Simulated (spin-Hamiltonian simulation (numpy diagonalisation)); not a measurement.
# Zeeman diagram of Cr³⁺

Levels of a spin Hamiltonian for Cr³⁺ with the field along z. Spin S = 3/2; g = 1.9901, 1.9912 and 1.9963 along x, y and z; D = 13800 MHz; E = 3710 MHz.

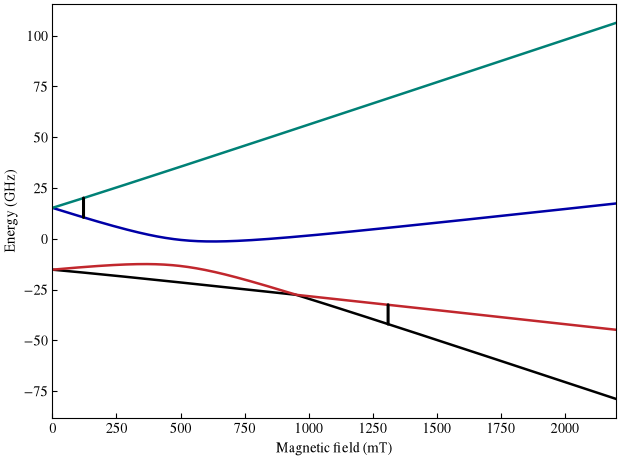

The diagram has 4 levels: 2S + 1 = 4 for the electron spin; the nucleus is left out. At zero field they fall into two groups, 30400 MHz apart. The splitting is the zero-field splitting of the electron spin. Short strokes mark the allowed transitions at 9.5 GHz: 121.2 mT and 1310.6 mT. Levels 1 and 2, counted from below, cross at 951 mT. Levels 2 and 3, counted from below, come closest at 494 mT, where 12900 MHz still part them.

Values given without a source come from calculations.
